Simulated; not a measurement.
# GaAs: single-point calculation

The run: single-point calculation of GaAs (4 atoms in the cell). Method and program: DFT, PBEsol, plane waves, PAW, no spin polarisation.

The structure was built on a prototype by a generator. The geometry comes from this level: r2SCAN. It belongs to a series of runs on one base structure; here: basis.ecutrho_ratio = 12.

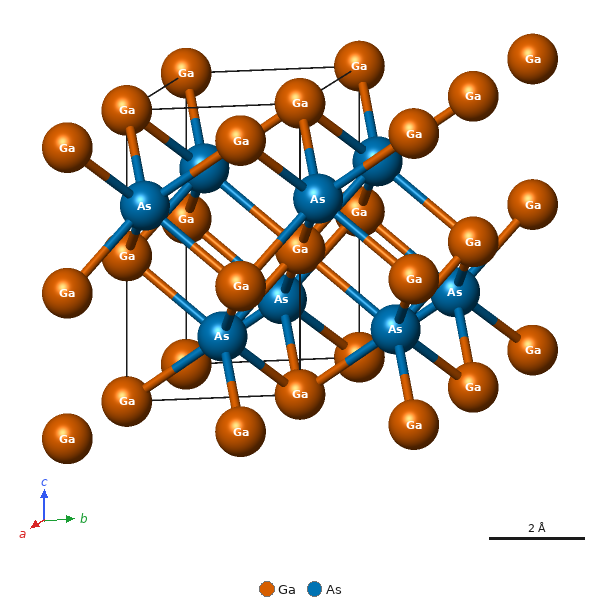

**Figure 1.** The structure (ball-and-stick view of the cell of the calculation, repeated 2 × 2 × 1, seen slightly off an axis). Near neighbours in the crystal (not all of them lie inside the picture): Ga has 6 As at 2.67 Å; As has 6 Ga at 2.67 Å.

**Input**
```yaml
crystal:
  lattice:
    - [3.732168021, 0.0, 0.0]
    - [-1.8660840105, 3.2321523174, 0.0]
    - [0.0, 0.0, 6.3327909813]
  atoms:
    - { symbol: Ga, position: [0.0, 0.0, 0.0] }
    - { symbol: Ga, position: [0.0, 0.0, 0.5] }
    - { symbol: As, position: [0.3333333333, 0.6666666667, 0.25] }
    - { symbol: As, position: [0.6666666667, 0.3333333333, 0.75] }
kpoints:
  mp_grid: { grid: [6, 6, 4] }
hamiltonian:
  xc: pbesol
scf:
  occupations: { method: fermi_dirac, width: 0.02 }
  n_extra_bands: 5
  max_iter: 81
output:
  forces: true
  stress: true
  eigenvalues: true
basis:
  ecutrho_ratio: 12
```

Run on 4 threads of an Arm (aarch64) CPU, shared host.

Command:
```bash
dft run input.yaml --threads 4 --pin off --max-ram 3686MiB --backend cpu --events-out ev --progress --plain --runs-dir out
```

**What the program printed**
```
scf.n_extra_bands = 5 over 28 filled bands (N_el = 56.0): the run solves 33 bands
Engine: dft, aarch64-unknown-linux-gnu
Pseudopotentials: kind: paw
Pseudopotential: Ga, paw, valence charge 13, recommended cutoff 420 eV (normal), Ga.paw
Pseudopotential: As, paw, valence charge 15, recommended cutoff 420 eV (normal), As.paw
Functional definition: PBEsol
  exchange = pbesol_x
  correlation = pbesol_c
Crystal: 4 atoms, lattice volume = 76.392 Å³
Basis set: ecut = 420 eV, 1521 PW (Γ), exchange–correlation on 90×90×150 points (8 copies of the dense FFT grid, shifted against one another)
Bands: 33, of which v1, the nominal top of the filled ones, is band 28 counted from 1 (27 counted from 0)
Symmetry: 24 space group operations
Space group: P63/mmc (ITA 194), of the structure as read, at distance tolerance 4.2e-5 Å
k-points: 21 of 144
Non-local potential: Ga, projectors of the file, l = 0: 2, l = 1: 2, l = 2: 3, l = 3: 1
Non-local potential: As, projectors of the file, l = 0: 2, l = 1: 2, l = 2: 3, l = 3: 1
PAW form: soft (Blöchl's): semilocal exchange-correlation on the pseudo side does not see the compensation charge
PAW frozen core: Ga, regenerated for the run's functional, and the local potential with it (the file was generated under x = pbe(κ = 0.804, μ = 0.2195149727645171), c = pbe(β = 0.06672455060314922))
PAW frozen core: As, regenerated for the run's functional, and the local potential with it (the file was generated under x = pbe(κ = 0.804, μ = 0.2195149727645171), c = pbe(β = 0.06672455060314922))
PAW one-centre angular grid: Ga, 590 points (default); XC on 64 Gauss nodes
PAW one-centre angular grid: As, 590 points (default); XC on 64 Gauss nodes
Initial density: superposition of atomic densities (neutral atoms: chi_scale 0, normalization atom), corrected by the library's trained network
Initial wavefunctions: pseudopotential atomic-orbital guess
Functional: x = pbesol(κ = 0.804, μ = 0.12345679012345678), c = pbesol(β = 0.046)
SCF iter   1: F=—  HF=-17112.559543 eV  |F-HF|=—  |Δ(HF+E_count)|=         —  Δρ=5.12e-3  dr2=2.45e-2  ethr=1.77e-3  ⟨swp⟩=6.1  Hψ=2497  notcnv=0
preconditioner: auto → Kerker (q_TF=auto, 2.591 Å⁻¹)  [metal: Δε(μ)=0.040 eV  Ē_g=13.938 eV  σ=0.020 eV  W_gap=0.41  n_scr=22 (ndim 8)  ℏωp=25.5 eV  f_vac=0.000  D(μ)=0.91/eV (n_scr^D=2)]
SCF iter   2: F=—  HF=-17112.552324 eV  |F-HF|=—  |Δ(HF+E_count)|=   7.22e-3  Δρ=3.05e-3  dr2=8.76e-3  ethr=4.37e-5  ⟨swp⟩=3.0  Hψ=1538  notcnv=0  defer=13
preconditioner: auto → Resta (q_TF=auto, 2.591 Å⁻¹)  ε∞=4.3  [insulator: Δε(μ)=0.098 eV  Ē_g=13.946 eV  σ=0.020 eV  W_gap=0.51  n_scr=22 (ndim 8)  ℏωp=25.5 eV  f_vac=0.000  D(μ)=0.98/eV (n_scr^D=2)  ε∞_Penn≈4.3]
SCF iter   3: F=—  HF=-17112.550133 eV  |F-HF|=—  |Δ(HF+E_count)|=   2.19e-3  Δρ=6.97e-4  dr2=5.08e-4  ethr=1.56e-5  ⟨swp⟩=3.0  Hψ=1340  notcnv=0  defer=13
SCF iter   4: F=—  HF=-17112.549905 eV  |F-HF|=—  |Δ(HF+E_count)|=   2.28e-4  Δρ=2.39e-4  dr2=4.10e-5  ethr=9.07e-7  ⟨swp⟩=2.0  Hψ=1345  notcnv=0  defer=13
SCF iter   5: F=—  HF=-17112.549902 eV  |F-HF|=—  |Δ(HF+E_count)|=   3.15e-6  Δρ=1.61e-4  dr2=1.36e-5  ethr=7.32e-8  ⟨swp⟩=2.0  Hψ=1044  notcnv=0  defer=13
SCF iter   6: F=—  HF=-17112.549902 eV  |F-HF|=—  |Δ(HF+E_count)|=   5.41e-7  Δρ=3.48e-5  dr2=1.12e-6  ethr=2.42e-8  ⟨swp⟩=2.0  Hψ=1047  notcnv=0  defer=13
SCF iter   7: F=-17112.549902 eV  HF=-17112.549902 eV  |F-HF|=2.27e-8  |Δ(HF+E_count)|=   4.27e-8  Δρ=9.59e-6  dr2=9.50e-8  ethr=1.79e-10  ⟨swp⟩=5.4  Hψ=3021  notcnv=0
SCF 1 converged in 7 iterations: F = -17112.549902 eV  dr2 = 9.50e-8
  greatest PAW one-centre occupation: 0.999 electrons in one spin orbital (limit 2), on the As atom at site 3 (counted from 0), in its partial waves of l = 2
```

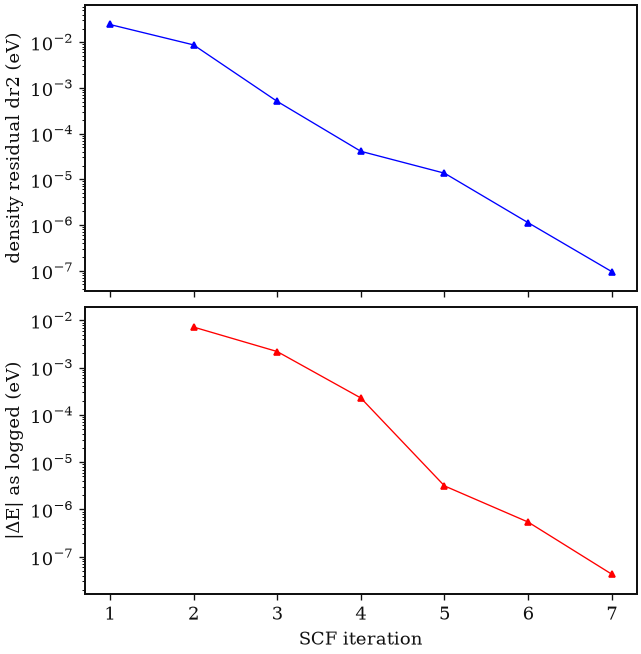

**Figure 2.** Convergence of the self-consistent field: density residual dr2 and size of the energy change against the SCF iteration. The residual falls at every step.

```
SCF converged after 7 iterations
Free energy (F): -17112.549902 eV
Harris-Foulkes:  -17112.549902 eV  (|F-HF|=2.27e-8)
Internal energy: -17112.548507 eV  (E = F + TS)
E sigma→0 (E₀):  -17112.549204 eV
Entropy (-TS):   -0.001395 eV (-0.349 meV/atom)
Fermi energy:    10.336745 eV
--- Per-component energies (eV) ---
  E_band       = -506.027719
  E_kinetic    = 437.359748
  E_local      = -6776.453886  (includes V_loc(G=0)·N_el)
  E_nonlocal   = -486.226456
  E_hartree    = 3475.744829
  E_xc         = -295.125059
  E_vxc        = -275.466967  (∫ρ·V_xc dr)
  E_paw        = -7482.766596  (= ΣΔE_a)
  E_vpaw       = -356.744059  (= ΣTr[D̂ρ^β])
  E_aug_tail   = -0.000001  (compensation charges beyond the density's cutoff)
  E_ewald      = -5988.739900
  E_core_change = 3.658813  (= ΣΔE_core)
  E_smearing   = -0.001395  (= −TS)
  E_closure    = -0.000000  (closes the sum)
  Σ components = -17112.549902   (vs F -17112.549902, Δ=0.00e0)
--- Forces (eV/Å), atoms counted from 1 ---
  atom   1  Ga     0.00000000    -0.00000000     0.00000000
  atom   2  Ga     0.00000000     0.00000000     0.00000000
  atom   3  As     0.00000000    -0.00000000     0.00000000
  atom   4  As     0.00000000     0.00000000    -0.00000000
  max |Σ_I F_I| component: 3.47e-18 eV/Å
--- Stress (GPa, compression-positive) ---
       -1.905544      -0.000000      -0.000000
       -0.000000      -1.905544       0.000000
       -0.000000       0.000000       1.409287
  P = ⅓ Tr σ = -0.8006 GPa (-8.006 kbar)
--- Band table (eV; the first three rows and the last of 21) ---
  k-point 0: bands = ["-25.0325", "-25.0325", "-25.0325", "-25.0325", "-25.0182", "-25.0182", "-25.0164", "-25.0164", "-25.0087", "-25.0078", "-4.4266", "-4.3950", "-4.3950", "-4.3361", "-4.3361", "-4.3275", "-4.3275", "-4.2929", "-4.2929", "-4.2847", "-2.9495", "-0.7492", "2.5553", "10.0478", "10.2054", "10.3235", "10.3235", "10.8279", "10.8279", "13.0019", "15.4804", "15.4804", "15.6237"]
  k-point 1: bands = ["-25.0325", "-25.0325", "-25.0325", "-25.0325", "-25.0179", "-25.0179", "-25.0166", "-25.0166", "-25.0086", "-25.0079", "-4.4037", "-4.3851", "-4.3851", "-4.3430", "-4.3430", "-4.3237", "-4.3237", "-4.3039", "-4.2998", "-4.2998", "-2.7505", "-1.3140", "3.5122", "7.8625", "10.4205", "10.4205", "10.7849", "10.7849", "11.7347", "12.9237", "15.2153", "15.2153", "15.2392"]
  k-point 2: bands = ["-25.0325", "-25.0325", "-25.0325", "-25.0325", "-25.0173", "-25.0173", "-25.0173", "-25.0173", "-25.0082", "-25.0082", "-4.3626", "-4.3626", "-4.3626", "-4.3626", "-4.3521", "-4.3521", "-4.3134", "-4.3134", "-4.3134", "-4.3134", "-2.1686", "-2.1686", "5.5110", "5.5110", "10.6300", "10.6300", "10.6300", "10.6300", "12.5684", "12.5684", "14.9714", "14.9714", "14.9714"]
  k-point 20: bands = ["-25.0309", "-25.0309", "-25.0304", "-25.0304", "-25.0183", "-25.0183", "-25.0183", "-25.0183", "-25.0062", "-25.0062", "-4.4509", "-4.4509", "-4.3806", "-4.3806", "-4.3240", "-4.3240", "-4.3096", "-4.3096", "-4.3023", "-4.3023", "0.2541", "0.2541", "3.6088", "3.6088", "5.6424", "5.6424", "10.1461", "10.1461", "11.0886", "11.0886", "12.7723", "12.7723", "17.5779"]
```

**Results in brief**

```csv
quantity,value
outcome,converged
space group (tolerance 0.01 Å),P6₃/mmc (194)
electrons treated,56
free energy,−17112.5499 eV
Fermi energy,10.337 eV
band gap,none (metallic)
pressure,−0.80 GPa
largest force (length of the vector),under 0.001 eV/Å
wall time,2.2 s (CPU time 7.2 s)
peak memory,0.59 GiB
```

**Remarks**

Settings chosen away from the usual ones: basis.ecutrho_ratio = 12.
